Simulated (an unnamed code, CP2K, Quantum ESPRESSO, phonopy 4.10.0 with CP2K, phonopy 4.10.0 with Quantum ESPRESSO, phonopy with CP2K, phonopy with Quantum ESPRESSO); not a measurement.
# Sb (P-3m1): what a setting does to phonons from forces

Which setting is enough for the force constants of Sb (P-3m1)?

Method: DFT LDA, scalar-relativistic, plane waves, JTH PAW pseudopotentials (first level), in Quantum ESPRESSO 7.5.

**1. The starting structure**

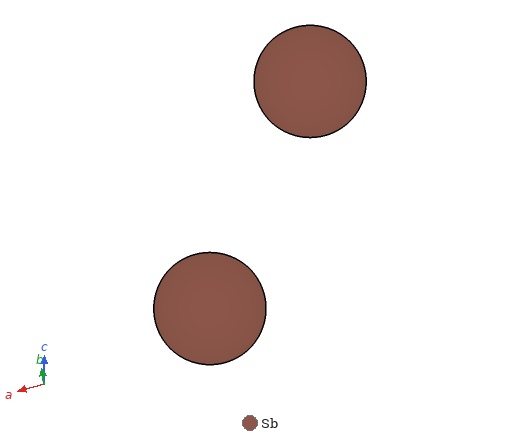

The cell as given, from a free direction (antimony brown).

The cell holds 2 atoms: 2 Sb. Its edges and angles: a = 4.120 Å, b = 4.120 Å, c = 20.000 Å, α = 90.0°, β = 90.0°, γ = 120.0°. Vacuum lies along c.

**2. A probe with smearing**

A cheap run with smearing and empty bands tells whether the crystal has a gap, which sets the smearing width and the k meshes later on.

This step: DFT LDA, scalar-relativistic, plane waves, PAW; PAW set soft_1 (unnamed code).

The input, input.yaml:

```yaml
crystal:
  lattice:
    - [4.12, 0.0, 0.0]
    - [-2.06, 3.56802, 0.0]
    - [0.0, 0.0, 20.0]
  atoms:
    - { symbol: Sb, position: [0.333333, 0.666667, 0.541] }
    - { symbol: Sb, position: [0.666667, 0.333333, 0.459] }
kpoints:
  mp_grid: { grid: [6, 6, 1] }
hamiltonian:
  xc: lda
  pseudopotentials: { kind: paw, paw: { folder: soft_1 }, xc_functional: pbe }
scf:
  occupations: { method: gaussian, width: 0.1 }
output:
  forces: true
  stress: true
  eigenvalues: true
```

The run is started by

```console
> dft run input.yaml --threads 4 --pin off --max-ram 9216MiB --backend cpu --events-out ev --progress --plain --runs-dir out
```

Numbers of over 12 decimals in the logs are rounded to 6 here.

Output:

```text
Warning: the atoms were moved onto the symmetric positions of the space group found under crystal.symmetry.tolerance 1.0e-5 (fractional; no operation is sought that the atoms, as they stand in a round, miss by more than twice it, and no atom is moved by as much as it), and the run uses the moved positions. Before a round's move an operation carried an atom to 4.12e-6 Å from where it should land, the largest such dist [...]
Engine: dft, aarch64-unknown-linux-gnu
Pseudopotentials: kind: paw
Pseudopotential: Sb, paw, valence charge 15, recommended cutoff 420 eV (normal), soft_1/Sb.paw
Functional definition: SPW92
  exchange = slater_x
  correlation = pw_c
Crystal: 2 atoms, lattice volume = 294.005 Å³
Basis set: ecut = 420 eV, 5647 PW (Γ)
Bands: 19, of which v1, the nominal top of the filled ones, is band 15 counted from 1 (14 counted from 0)
Symmetry: 12 space group operations
[...]
E_ewald      = 3716.522240
  E_core_change = 1.117622  (= ΣΔE_core)
  E_smearing   = -0.000000  (= −TS)
  E_closure    = 0.000000  (closes the sum)
  Σ components = -12671.229500   (vs F -12671.229500, Δ=0.00e0)
--- Forces (eV/Å), atoms counted from 1 ---
  atom   1  Sb    -0.00000000    -0.00000000    -0.52231566
  atom   2  Sb     0.00000000     0.00000000     0.52231566
  max |Σ_I F_I| component: 1.11e-16 eV/Å
--- Stress (GPa, compression-positive) ---
       -0.715245       0.000000      -0.000000
        0.000000      -0.715245      -0.000000
       -0.000000      -0.000000      -0.466894
  P = ⅓ Tr σ = -0.6325 GPa (-6.325 kbar)
--- Band table (eV; the first three rows and the last of 7) ---
  k-point 0: bands = [... 11 lower, -8.5157, -2.7126, -2.0876, -2.0876, -0.6196, 0.6660, 0.6660, 2.3862]
  k-point 1: bands = [... 11 lower, -8.5439, -3.8719, -2.6272, -2.6159, -0.3757, 1.1118, 1.1312, 2.7093]
  k-point 2: bands = [... 11 lower, -9.0912, -5.0862, -3.3462, -2.9425, -0.8653, 0.9346, 1.4200, 3.3781]
  k-point 6: bands = [... 11 lower, -10.6327, -5.5798, -3.8931, -3.8931, -0.6428, 1.4246, 1.4246, 4.4966]
[key lines of the parts left out:]
SCF converged after 6 iterations
Free energy (F): -12671.229500 eV
Fermi energy:    -1.480876 eV
```

The job ended after 0.77 s (4 threads of Arm Neoverse V2, shared host; peak memory 0.44 GiB).

Worked out from the results:

```
gap on the k-mesh : 1.222 eV
area per atom     : 7.35 Å²
```

A gap of 1.2 eV opens on this mesh, so the crystal is taken as an insulator.

**3. Relaxing the cell, Quantum ESPRESSO LDA**

A level has its own equilibrium cell, which is sought here; levels that aren't relaxed below take the first one's cell. Plane waves with JTH PAW potentials: the basis doesn't move with the atoms and converges with the cutoff.

This step: DFT LDA, scalar-relativistic, plane waves, JTH PAW pseudopotentials (Quantum ESPRESSO 7.5).

The input, relax.py:

```python
import os
import numpy as np
from ase.io import read, write
from ase.calculators.espresso import Espresso, EspressoProfile
from ase.constraints import FixSymmetry
from ase.optimize import BFGS
from ase.filters import FrechetCellFilter

def calculator(label):
    return Espresso(profile=EspressoProfile(command='mpirun -n 4 pw.x -nk 4', pseudo_dir=os.path.abspath('pseudo')), directory=label,
                    pseudopotentials={'Sb': 'Sb.upf'}, kpts=(6, 6, 1),
                    input_data=dict(ecutwfc=54.0, ecutrho=270.0, occupations='smearing', smearing='gaussian', degauss=0.002, conv_thr=1e-10,
                                    mixing_beta=0.7, electron_maxstep=200, tprnfor=True, tstress=True, disk_io='none'))

atoms = read('POSCAR')
atoms.set_constraint(FixSymmetry(atoms, symprec=1e-3))
atoms.calc = calculator('relax')
opt = BFGS(FrechetCellFilter(atoms, mask=[1, 1, 0, 0, 0, 1]), trajectory='relax.traj')
if not opt.run(fmax=0.002, steps=80):
    raise RuntimeError('relaxation not converged')
print('cell', atoms.cell.cellpar().round(4), 'volume per atom', round(atoms.get_volume() / len(atoms), 4))
```

The input, POSCAR:

```
Sb
 1.0000000000000000
     4.1200000000000001    0.0000000000000000    0.0000000000000000
    -2.0600000000000001    3.5680200000000002    0.0000000000000000
     0.0000000000000000    0.0000000000000000   20.0000000000000000
 Sb 
   2
Direct
  0.3333330000000000  0.6666670000000000  0.5410000000000000
  0.6666670000000001  0.3333330000000000  0.4590000000000000
```

The run is started by

```console
> python relax.py
```

Output:

```text
[banners, grids, parts of the stress and lines that vanish by symmetry left out]
[clock times left out]
Step          Energy          fmax
BFGS:    0   -12648.864468        0.700367
BFGS:    1   -12648.882080        0.552818
BFGS:    2   -12648.901143        0.226361
BFGS:    3   -12648.902452        0.157660
[...]
BFGS:    8   -12648.904920        0.002467
BFGS:    9   -12648.904925        0.001403
cell [  4.0049   4.0049  20.      90.      90.     120.    ] volume per atom 138.9058
```

Step by step:

```tsv
step	energy less that of the first step (eV)	largest force (eV/Å)	volume (Å³)
1	0.0000	0.5003	294.00
2	-0.0176	0.3175	291.08
3	-0.0367	0.2264	282.25
4	-0.0380	0.1577	282.28
5	-0.0404	0.0031	280.39
6	-0.0406	0.0234	278.60
7	-0.0405	0.0065	277.88
8	-0.0405	0.0017	277.86
9	-0.0405	0.0025	277.77
10	-0.0405	0.0007	277.81
```

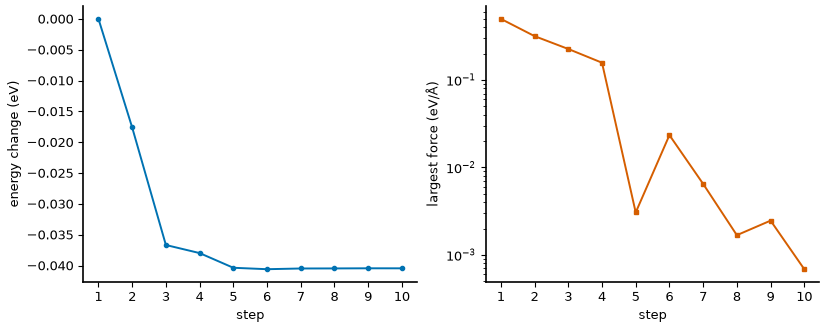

Energy and largest force along the relaxation.

```tsv
cell as run	before	after	change
a (Å)	4.120	4.005	-2.8 %
b (Å)	4.120	4.005	-2.8 %
```

Final coordinates:

```cif
data_structure
_symmetry_space_group_name_H-M 'P 1'
_symmetry_Int_Tables_number 1
_cell_length_a 4.0049
_cell_length_b 4.0049
_cell_length_c 20.0000
_cell_angle_alpha 90.000
_cell_angle_beta 90.000
_cell_angle_gamma 120.000
_cell_volume 277.81
loop_
_atom_site_label
_atom_site_type_symbol
_atom_site_fract_x
_atom_site_fract_y
_atom_site_fract_z
_atom_site_occupancy
Sb1 Sb 0.33333 0.66667 0.54062 1
Sb2 Sb 0.66667 0.33333 0.45938 1
```

Worked out from the results:

```yaml
area_per_atom: 6.945 Å²
```

The cutoff is raised for this step, since the stress converges more slowly than the forces and a low one would shrink the cell.

**4. Forces on displaced atoms, Quantum ESPRESSO LDA (own cell)**

At the zone centre all cells move alike, so single atoms of the unit cell are moved, by 0.02 Å along the few directions that symmetry leaves unlike. A plane-wave run of another program serves as the yardstick of the series.

The input, forces.py:

```python
import os
import numpy as np
from ase.io import read, write
from ase.calculators.espresso import Espresso, EspressoProfile
from glob import glob

def calculator(label):
    return Espresso(profile=EspressoProfile(command='mpirun -n 4 pw.x -nk 4', pseudo_dir=os.path.abspath('pseudo')), directory=label,
                    pseudopotentials={'Sb': 'Sb.upf'}, kpts=(6, 6, 1),
                    input_data=dict(ecutwfc=40.0, ecutrho=200.0, occupations='smearing', smearing='gaussian', degauss=0.002, conv_thr=1e-10,
                                    mixing_beta=0.7, electron_maxstep=200, tprnfor=True, tstress=False, disk_io='none'))

forces = []
for name in sorted(glob('POSCAR-*')):
    atoms = read(name, format='vasp')
    atoms.calc = calculator(name.replace('POSCAR', 'disp'))
    forces.append(atoms.get_forces())
    print(name, 'energy', round(atoms.get_potential_energy(), 6), 'eV  largest force', round(float(abs(forces[-1]).max()), 5), 'eV/A', flush=True)
np.save('forces.npy', np.array(forces))
```

The input, POSCAR:

```
Sb
 1.0000000000000000
     4.0049299382345183    0.0000000000000000    0.0000000000000000
    -2.0024649941172594    3.4683710524541800    0.0000000000000000
     0.0000000000000000    0.0000000000000000   20.0000000000000000
 Sb 
   2
Direct
  0.3333333333333334  0.6666666666666666  0.5406246000000000
  0.6666666666666666  0.3333333333333334  0.4593754000000000
```

The input, displace.py:

```python
import phonopy
from phonopy.interface.calculator import read_crystal_structure, write_supercells_with_displacements

cell, info = read_crystal_structure('POSCAR', interface_mode='vasp')
ph = phonopy.Phonopy(cell, supercell_matrix=[1, 1, 1], primitive_matrix='P')
ph.generate_displacements(distance=0.02, is_diagonal=False)
write_supercells_with_displacements('vasp', ph.supercell, ph.supercells_with_displacements)
ph.save('phonopy_disp.yaml')
print(len(ph.supercells_with_displacements), 'displaced supercells of', len(ph.supercell), 'atoms')
```

The run is started by

```console
> python displace.py
> python forces.py
```

Output:

```text
POSCAR-001 energy -12648.889378 eV  largest force 0.12793 eV/A
POSCAR-002 energy -12648.888723 eV  largest force 0.19306 eV/A
POSCAR-003 energy -12648.888667 eV  largest force 0.19942 eV/A
```

The largest force components lie between 0.13 and 0.20 eV/Å. The forces are taken at 40 Ry, well under the cutoff of the relaxation, so they carry a larger basis error.

**5. From forces to phonons, Quantum ESPRESSO LDA (own cell)**

Forces over shifts give the constants, symmetry fills in the rest, and the drift of the forces is removed so that the acoustic modes vanish at Γ.

The input, phonons.py:

```python
import numpy as np
import phonopy

ph = phonopy.load('phonopy_disp.yaml', produce_fc=False, is_nac=False)
f = np.load('forces.npy')
ph.forces = f - f.mean(axis=1, keepdims=True)
ph.produce_force_constants()
ph.symmetrize_force_constants()
ph.run_qpoints([[0, 0, 0]])
print('THz', np.round(ph.qpoints.frequencies[0], 3))
ph.set_irreps([0, 0, 0], degeneracy_tolerance=0.05)
ph.show_irreps()
```

The run is started by

```console
> python phonons.py
```

Output:

```text
THz [-0.     0.     0.     5.067  5.067  6.276]

-------------------------------
  Irreducible representations
-------------------------------
q-point: [0. 0. 0.]
Point group: -3m
Point group at q-point: -3m

Original rotation matrices:

     1         2         3         4         5         6
 --------  --------  --------  --------  --------  --------
  1  0  0  -1  0  0   0 -1  0   0  1  0  -1  1  0   1 -1  0
  0  1  0   0 -1  0   1 -1  0  -1  1  0  -1  0  0   1  0  0
  0  0  1   0  0 -1   0  0  1   0  0 -1   0  0  1   0  0 -1

     7         8         9        10        11        12
 --------  --------  --------  --------  --------  --------
  0  1  0   0 -1  0   1 -1  0  -1  1  0  -1  0  0   1  0  0
  1  0  0  -1  0  0   0 -1  0   0  1  0  -1  1  0   1 -1  0
  0  0 -1   0  0  1   0  0 -1   0  0  1   0  0 -1   0  0  1

Transformation matrix:

 1.000  0.000  0.000
 0.000  1.000  0.000
 0.000  0.000  1.000

Rotation matrices after transformation matrix:

     E         i        C3        S6        C3        S6
 --------  --------  --------  --------  --------  --------
  1  0  0  -1  0  0   0 -1  0   0  1  0  -1  1  0   1 -1  0
  0  1  0   0 -1  0   1 -1  0  -1  1  0  -1  0  0   1  0  0
  0  0  1   0  0 -1   0  0  1   0  0 -1   0  0  1   0  0 -1

    C2'       sgd       C2'       sgd       C2'       sgd
 --------  --------  --------  --------  --------  --------
  0  1  0   0 -1  0   1 -1  0  -1  1  0  -1  0  0   1  0  0
  1  0  0  -1  0  0   0 -1  0   0  1  0  -1  1  0   1 -1  0
  0  0 -1   0  0  1   0  0 -1   0  0  1   0  0 -1   0  0  1

Character table:

  1 (  -0.000): Not found. Try adjusting tolerance value in IRREPS.
    ( 3,   0.0) ( 3, 180.0) ( 0,   0.0) ( 0,   0.0) ( 0,   0.0) ( 0,   0.0)
    ( 1, 180.0) ( 1,   0.0) ( 1, 180.0) ( 1,   0.0) ( 1, 180.0) ( 1,   0.0)

  4 (   5.067): Eg
    ( 2,   0.0) ( 2,   0.0) ( 1, 180.0) ( 1, 180.0) ( 1, 180.0) ( 1, 180.0)
    ( 0,   0.0) ( 0,   0.0) ( 0,   0.0) ( 0,   0.0) ( 0,   0.0) ( 0,   0.0)

  6 (   6.276): A1g
    ( 1,   0.0) ( 1,   0.0) ( 1,   0.0) ( 1,   0.0) ( 1,   0.0) ( 1,   0.0)
    ( 1,   0.0) ( 1,   0.0) ( 1,   0.0) ( 1,   0.0) ( 1,   0.0) ( 1,   0.0)
```

Worked out from the results:

```yaml
highest_optical_zone_centre_mode_no_lo_to_term: 209.3 cm⁻¹
lowest_optical_zone_centre_mode: 169.0 cm⁻¹
```

No LO-TO term; unit eigenvectors of the mass-weighted matrix. Modes at Γ:

```tsv
mode	frequency (cm⁻¹)
1	0.0
2	0.0
3	0.0
4	169.0
5	169.0
6	209.3
```

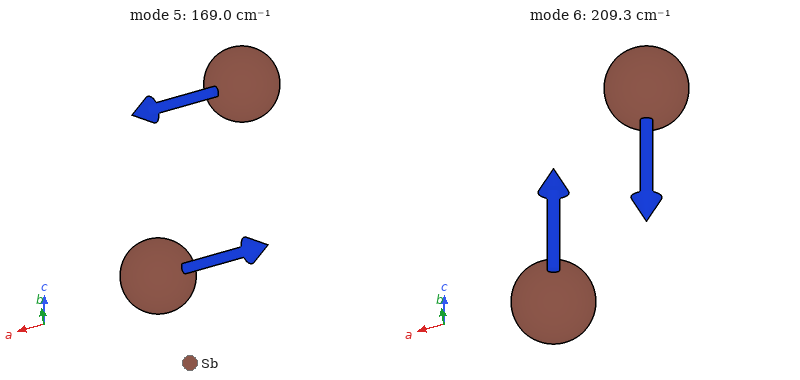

Displacement patterns of modes 5 and 6 at Γ; arrows are exaggerated.

The lowest optical mode at Γ lies at 169 cm⁻¹.

**6. Forces on displaced atoms, k mesh 12×12×1**

Forces are sums over the zone, so the k mesh is scanned at a fixed cell. Gaussian orbitals (DZVP-MOLOPT-SR-GTH) carry the states and a plane-wave grid the density; both limit the forces.

This step: DFT LDA, Gaussian and plane waves, DZVP-MOLOPT-SR-GTH basis, GTH pseudopotentials (CP2K 2026.2).

The input, forces.py:

```python
import os
import numpy as np
from ase.io import read, write
from ase.units import Rydberg
from ase.calculators.cp2k import CP2K
from glob import glob

INP = '''&FORCE_EVAL
 &DFT
  &XC
   &XC_FUNCTIONAL PADE
   &END
  &END
  &MGRID
   REL_CUTOFF 60
  &END
  &QS
   EPS_DEFAULT 1E-12
  &END
  &KPOINTS
   SCHEME MONKHORST-PACK 12 12 1
   GAMMA_CENTERED T
  &END
  &SCF
   EPS_SCF 2E-8
   SCF_GUESS ATOMIC
   ADDED_MOS 8
   &DIAGONALIZATION
   &END
   &MIXING
    METHOD BROYDEN_MIXING
    ALPHA 0.2
    NBUFFER 10
   &END
   &SMEAR
    METHOD FERMI_DIRAC
    ELECTRONIC_TEMPERATURE 300
   &END
  &END
 &END
&END'''

def calculator(label):
    return CP2K(command='mpirun -n 4 cp2k.psmp -s', label=label, xc=None, basis_set='DZVP-MOLOPT-SR-GTH', basis_set_file='BASIS_MOLOPT',
                potential_file='GTH_POTENTIALS', pseudo_potential='GTH-PADE', cutoff=800 * Rydberg, max_scf=200,
                stress_tensor=False, print_level='MEDIUM', inp=INP)

forces = []
for name in sorted(glob('POSCAR-*')):
    atoms = read(name, format='vasp')
    atoms.calc = calculator(name.replace('POSCAR', 'disp'))
    forces.append(atoms.get_forces())
    print(name, 'energy', round(atoms.get_potential_energy(), 6), 'eV  largest force', round(float(abs(forces[-1]).max()), 5), 'eV/A', flush=True)
    atoms.calc.close()
np.save('forces.npy', np.array(forces))
```

POSCAR is that of step 4.

displace.py is that of step 4.

The run is started by

```console
> python displace.py
> python forces.py
```

Output:

```text
POSCAR-001 energy -304.584028 eV  largest force 0.12646 eV/A
POSCAR-002 energy -304.584559 eV  largest force 0.135 eV/A
POSCAR-003 energy -304.582032 eV  largest force 0.26441 eV/A
```

The largest force components lie between 0.13 and 0.26 eV/Å.

**7. Force constants by phonopy, k mesh 12×12×1**

phonons.py is that of step 5.

The run is started by

```console
> python phonons.py
```

Output:

```text
THz [-0.    -0.     0.     5.038  5.038  6.331]

-------------------------------
  Irreducible representations
-------------------------------
q-point: [0. 0. 0.]
Point group: -3m
Point group at q-point: -3m

Original rotation matrices:

     1         2         3         4         5         6
 --------  --------  --------  --------  --------  --------
  1  0  0  -1  0  0   0 -1  0   0  1  0  -1  1  0   1 -1  0
  0  1  0   0 -1  0   1 -1  0  -1  1  0  -1  0  0   1  0  0
  0  0  1   0  0 -1   0  0  1   0  0 -1   0  0  1   0  0 -1

     7         8         9        10        11        12
 --------  --------  --------  --------  --------  --------
[...]
Transformation matrix:

 1.000  0.000  0.000
 0.000  1.000  0.000
 0.000  0.000  1.000

Rotation matrices after transformation matrix:

     E         i        C3        S6        C3        S6
 --------  --------  --------  --------  --------  --------
[...]
C2'       sgd       C2'       sgd       C2'       sgd
 --------  --------  --------  --------  --------  --------
[...]
1  0  0  -1  0  0   0 -1  0   0  1  0  -1  1  0   1 -1  0
  0  0 -1   0  0  1   0  0 -1   0  0  1   0  0 -1   0  0  1

Character table:

  1 (  -0.000): Not found. Try adjusting tolerance value in IRREPS.
    ( 3,   0.0) ( 3, 180.0) ( 0,   0.0) ( 0,   0.0) ( 0,   0.0) ( 0,   0.0)
    ( 1, 180.0) ( 1,   0.0) ( 1, 180.0) ( 1,   0.0) ( 1, 180.0) ( 1,   0.0)

  4 (   5.038): Eg
    ( 2,   0.0) ( 2,   0.0) ( 1, 180.0) ( 1, 180.0) ( 1, 180.0) ( 1, 180.0)
    ( 0,   0.0) ( 0,   0.0) ( 0,   0.0) ( 0,   0.0) ( 0,   0.0) ( 0,   0.0)

  6 (   6.331): A1g
    ( 1,   0.0) ( 1,   0.0) ( 1,   0.0) ( 1,   0.0) ( 1,   0.0) ( 1,   0.0)
    ( 1,   0.0) ( 1,   0.0) ( 1,   0.0) ( 1,   0.0) ( 1,   0.0) ( 1,   0.0)
```

The highest optical mode goes from 209.3 cm⁻¹ in the first run to 211.2 cm⁻¹ in the same cell.

**8. Side by side: Quantum ESPRESSO LDA JTH PAW 40 (own cell) and CP2K LDA DZVP-MOLOPT-SR-GTH 800, k 12x12x1**

Modes are matched by rank at each shared wavevector, so modes of unlike symmetry can be paired where their order differs.

Numbers from this step:

```yaml
root_mean_square_difference: 1.33 cm⁻¹
largest_difference: 1.84 cm⁻¹
```

Mode numbers are those of the first run; the acoustic modes at Γ are left out. Frequencies side by side, by row:

```tsv
q (reciprocal lattice)	mode	Quantum ESPRESSO LDA JTH PAW 40 (own cell) (cm⁻¹)	CP2K LDA DZVP-MOLOPT-SR-GTH 800, k 12x12x1 (cm⁻¹)
0 0 0	4	169	168.1
0 0 0	5	169	168.1
0 0 0	6	209.3	211.2
```

The largest difference on the solved modes is 1.84 cm⁻¹, 0.88 % of the first level's highest frequency.

**9. Displaced cells, k mesh 3×3×1**

Edit forces.py of step 6 so:

```diff
@@ -20,3 +20,3 @@
   &KPOINTS
-   SCHEME MONKHORST-PACK 12 12 1
+   SCHEME MONKHORST-PACK 3 3 1
    GAMMA_CENTERED T
```

POSCAR is that of step 6.

displace.py is that of step 6.

The run is started by

```console
> python displace.py
> python forces.py
```

Output:

```text
POSCAR-001 energy -304.103141 eV  largest force 0.22518 eV/A
POSCAR-002 energy -304.098079 eV  largest force 0.42246 eV/A
POSCAR-003 energy -304.107172 eV  largest force 0.02947 eV/A
```

The largest force components lie between 0.029 and 0.42 eV/Å.

**10. Force constants by phonopy, k mesh 3×3×1**

phonons.py is that of step 7.

The run is started by

```console
> python phonons.py
```

Output:

```text
THz [-0.     0.     0.     5.393  5.393  6.28 ]

-------------------------------
  Irreducible representations
-------------------------------
q-point: [0. 0. 0.]
Point group: -3m
Point group at q-point: -3m

Original rotation matrices:

     1         2         3         4         5         6
 --------  --------  --------  --------  --------  --------
  1  0  0  -1  0  0   0 -1  0   0  1  0  -1  1  0   1 -1  0
  0  1  0   0 -1  0   1 -1  0  -1  1  0  -1  0  0   1  0  0
  0  0  1   0  0 -1   0  0  1   0  0 -1   0  0  1   0  0 -1

     7         8         9        10        11        12
 --------  --------  --------  --------  --------  --------
[...]
Transformation matrix:

 1.000  0.000  0.000
 0.000  1.000  0.000
 0.000  0.000  1.000

Rotation matrices after transformation matrix:

     E         i        C3        S6        C3        S6
 --------  --------  --------  --------  --------  --------
[...]
C2'       sgd       C2'       sgd       C2'       sgd
 --------  --------  --------  --------  --------  --------
[...]
1  0  0  -1  0  0   0 -1  0   0  1  0  -1  1  0   1 -1  0
  0  0 -1   0  0  1   0  0 -1   0  0  1   0  0 -1   0  0  1

Character table:

  1 (  -0.000): Not found. Try adjusting tolerance value in IRREPS.
    ( 3,   0.0) ( 3, 180.0) ( 0,   0.0) ( 0,   0.0) ( 0,   0.0) ( 0,   0.0)
    ( 1, 180.0) ( 1,   0.0) ( 1, 180.0) ( 1,   0.0) ( 1, 180.0) ( 1,   0.0)

  4 (   5.393): Eg
    ( 2,   0.0) ( 2,   0.0) ( 1, 180.0) ( 1, 180.0) ( 1, 180.0) ( 1, 180.0)
    ( 0,   0.0) ( 0,   0.0) ( 0,   0.0) ( 0,   0.0) ( 0,   0.0) ( 0,   0.0)

  6 (   6.280): A1g
    ( 1,   0.0) ( 1,   0.0) ( 1,   0.0) ( 1,   0.0) ( 1,   0.0) ( 1,   0.0)
    ( 1,   0.0) ( 1,   0.0) ( 1,   0.0) ( 1,   0.0) ( 1,   0.0) ( 1,   0.0)
```

The highest optical mode goes from 209.3 cm⁻¹ in the first run to 209.5 cm⁻¹ in the same cell.

**11. The two compared: Quantum ESPRESSO LDA JTH PAW 40 (own cell) and CP2K LDA DZVP-MOLOPT-SR-GTH 800, k 3x3x1**

Modes are paired by rank here, not by symmetry.

Worked out from the results:

```yaml
root_mean_square_difference: 8.88 cm⁻¹
largest_difference: 10.87 cm⁻¹
```

Mode numbers are those of the first run; the acoustic modes at Γ are left out. Frequencies side by side, by row:

```tsv
q (reciprocal lattice)	mode	Quantum ESPRESSO LDA JTH PAW 40 (own cell) (cm⁻¹)	CP2K LDA DZVP-MOLOPT-SR-GTH 800, k 3x3x1 (cm⁻¹)
0 0 0	4	169	179.9
0 0 0	5	169	179.9
0 0 0	6	209.3	209.5
```

The largest difference on the solved modes is 10.9 cm⁻¹, 5.2 % of the first level's highest frequency, between 169 and 180 cm⁻¹ as paired by rank.

(Part 1 of 2 ends here.)

[Host names and launcher messages were left out of these logs when they were recorded.]

[Logs are printed without paths, hosts, clocks, repeated set-up lines and the standing remarks that a program may print on its own settings, such as how far it seeks lower states.]

[Hosts, paths, dates, database ids (printed as entryN), source tags and the programs' standing remarks are cut or masked in the printed files.]
